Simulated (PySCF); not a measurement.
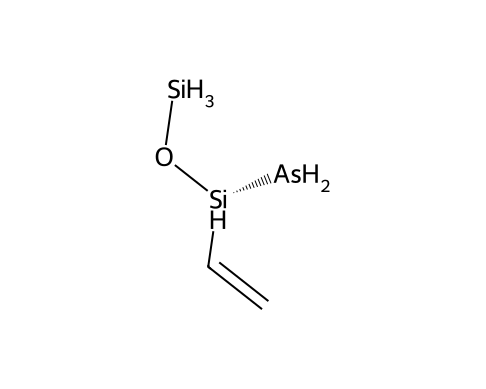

The picture comes from a calculation with PySCF.

**Give its SMILES.**

C=C[Si@@H]([AsH2])O[SiH3]

**What is the molecular formula?**

C2H9AsOSi2.

**An optimisation with PBE0-D3(BJ)/def2-SVP gave a structure of which point group?**

C1.

Cost: the PBE0-D3(BJ)/def2-SVP geometry optimisation behind this (15 atoms in its input) took 2 min (wall time) on one thread (processor not recorded).
